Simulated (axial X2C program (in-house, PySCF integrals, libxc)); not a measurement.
## Relativistic diatomic calculation for AtRb

System: AtRb, single determinant with M_S = 0 and |Λ| = 0.
Method: BHandHLYP, spin-free X2C-1e, At dyall-cv3z, Rb dyall-cv3z (cores contracted) (axial X2C program (in-house, PySCF integrals, libxc)).

## The input
```
{"zs": [85, 37], "q": 0, "bas": ["dyall-cv3z", "dyall-cv3z"], "levels": ["PBE0", "HF", "BHandHLYP", "r2SCAN", "BP86"], "cc": true, "r0": 3.57, "thr": -2.0, "nmax": 140}
```

The line is the task of a batch: nuclear charges, charge, bases, the levels to run, a first guess of the distance and further settings. This report covers BHandHLYP without spin-orbit coupling. The log is that of the reference distance 3.294 Å.

Hardware: 2 threads of Arm Neoverse V2, 24 GiB of memory available, shared host.

The run was one of a batch that the task file lists, launched with:
```bash
python <driver script> task.json out
```

## Log
```
spin-free X2C-1e  BHandHLYP
basis functions 276  fitting functions 1493  grid points 5806
iter        total energy     max residual
   1     -25854.745718239     2.48e-01
   2     -25854.749156723     4.11e-03
   3     -25854.749178883     3.45e-03
   4     -25854.749213595     1.70e-04
   5     -25854.749214128     7.46e-05
   6     -25854.749214254     8.92e-06
   7     -25854.749214258     3.42e-06
   8     -25854.749214259     1.25e-06
converged
one-electron -36371.88856615  Coulomb 10534.59201735  exact exchange -257.31847947  xc functional -265.37472283  nuclear repulsion 505.24053684
```

## The points of the curve

```tsv
R (Å)	E (hartree)	dipole (D; origin at the first atom, positive when the second is positive)	highest filled (eV)	lowest empty (eV)
2.866	−25854.732525	9.64	−6.44	−0.99
2.998	−25854.742357	10.25	−6.30	−1.06
3.096	−25854.746501	10.72	−6.20	−1.12
3.195	−25854.748618	11.19	−6.11	−1.18
3.294	−25854.749214	11.67	−6.02	−1.24
3.409	−25854.748501	12.23	−5.92	−1.31
3.525	−25854.746708	12.81	−5.83	−1.39
3.673	−25854.743354	13.55	−5.71	−1.48
3.854	−25854.738301	14.48	−5.58	−1.59
4.117	−25854.730183	15.85	−5.40	−1.75
4.480	−25854.719019	17.75	−5.17	−1.96
4.941	−25854.706161	20.18	−4.91	−2.21
```

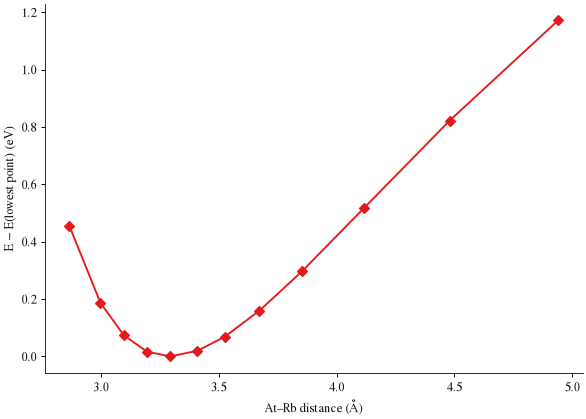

Energy at 12 bond lengths, for one set of occupations held fixed; the line joins the points. A polynomial of degree 6 through 9 points gives rₑ = 3.292 Å, ωₑ = 119.2 cm⁻¹, ωₑxₑ = 0.26 cm⁻¹ and Bₑ = 0.02573 cm⁻¹. The minimum lies 3.09 eV below At + Rb, each computed as one determinant at the same level.

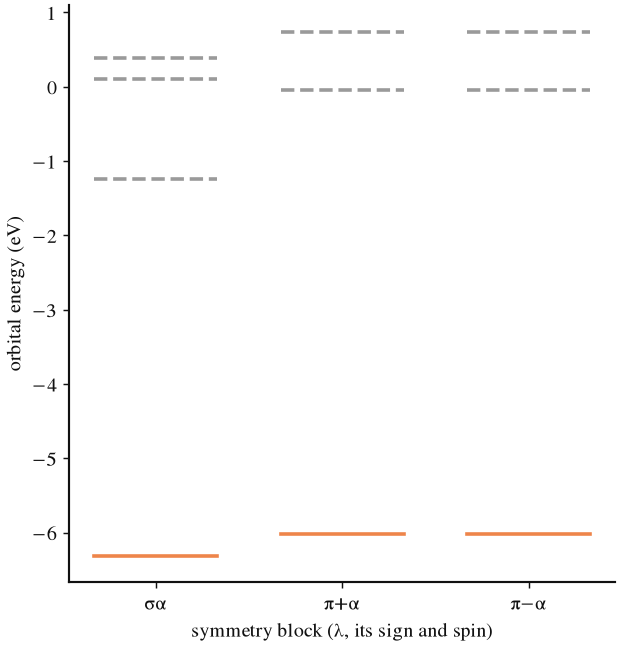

Orbital energies near the frontier at 3.29 Å, filled (solid) and empty (dashed); a label such as π−α means λ = −1 and α spin, and the β levels equal the α ones. The highest filled orbital (π+α; 94 % At p, 4 % Rb d) lies at −6.02 eV, the lowest empty one (σα; 78 % Rb s, 20 % Rb p) at −1.24 eV.

## Key numbers

```tsv
quantity	value
outcome	converged
bond length rₑ	3.292 Å
ωₑ	119.2 cm⁻¹
energy at the minimum	−25854.74921 hartree
depth below the fragments	3.09 eV
wall time	4.9 s (CPU time 9.7 s)
```
